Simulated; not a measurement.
In doubt: masses and optical values from hybrid runs of this build are listed as unsure (in some of the runs), which bears on the screening that GW takes from such a start.

Consider TeWS (2H monolayer (Janus)).

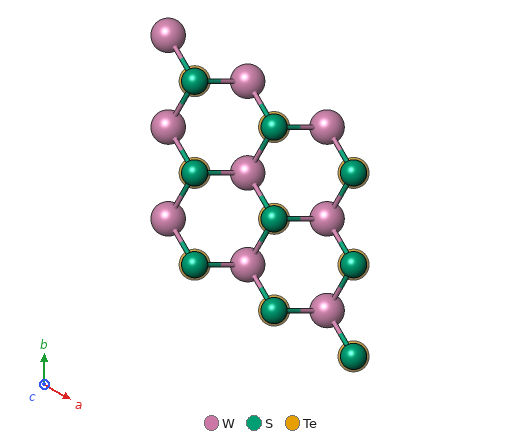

The structure (tungsten pink, sulfur teal, tellurium orange). 3×3×1 cells are drawn.

The cell holds 3 atoms: 1 W, 1 S and 1 Te. Its edges and angles: a = 3.317 Å, b = 3.317 Å, c = 30.000 Å, α = 90.0°, β = 90.0°, γ = 120.0°. Vacuum lies along c.

```xyz
3
Lattice="3.3167 0.0000 0.0000 -1.6584 2.8724 0.0000 0.0000 0.0000 30.0000" Properties=species:S:1:pos:R:3
W     0.0000    1.9149   15.2142
S     1.6584    0.9575   16.6911
Te    1.6584    0.9575   13.3089
```

The structure was relaxed with PBEsol. The runs that relaxed it are not among those shown. Spin-orbit coupling is left out unless a run names it.

Gaps computed with an electronic-structure code without a self-energy: HSE06 1.85 eV and PBE0 2.53 eV.

Q: What gap should G0W0 on HSE06 give (6×6×1 mesh, 257 empty bands, screening to 54 eV, PAW set soft_1 files)?

About 2.26 eV: on its mesh the run moves the gap from 1.89 eV by +0.41 eV, and the mesh misses the edges by 0.04 eV. Among the scalar-relativistic levels given, PBE0 is nearest (+0.27 eV). Bands and cutoff are finite, so the gap is not at the basis limit. The miss can reach some tenths of an eV and take either sign; the mesh is an error of its own. The mesh in the plane is coarse for a sheet; gap and any exciton binding can still move on denser ones. The many-body steps are scalar-relativistic: spin-orbit coupling is not in them.

Wall times of the underlying runs (TeWS, 3 atoms, k-mesh 6×6×1, cutoff 420 eV), all on 4 threads of Arm Neoverse V2, shared host:

| run | level | empty bands | screening cutoff | frequencies | wall time |
| --- | --- | --- | --- | --- | --- |
| SCF and bands | HSE06 | – | – | – | 52 s |
| G0W0 | HSE06 | 257 | 54 eV | contour deformation | 3.4 min |
| SCF and bands | PBE0 | – | – | – | 52 s |

[Paths, hosts, dates, memory and timing lines, banners, echoed tables and standing remarks are left out of the program output.]

[Logs are printed without paths, hosts, clocks, repeated set-up lines and the standing remarks that a program may print on its own settings, such as how far it seeks lower states.]

[Runs of the session that timed out or met a known fault of the program may be left out.]

[Cells called generated may have been cut or substituted from an entry of the Crystallography Open Database or the Materials Project.]

[Hosts, paths, dates, database ids (printed as entryN), source tags and the programs' standing remarks are cut or masked in the printed files.]
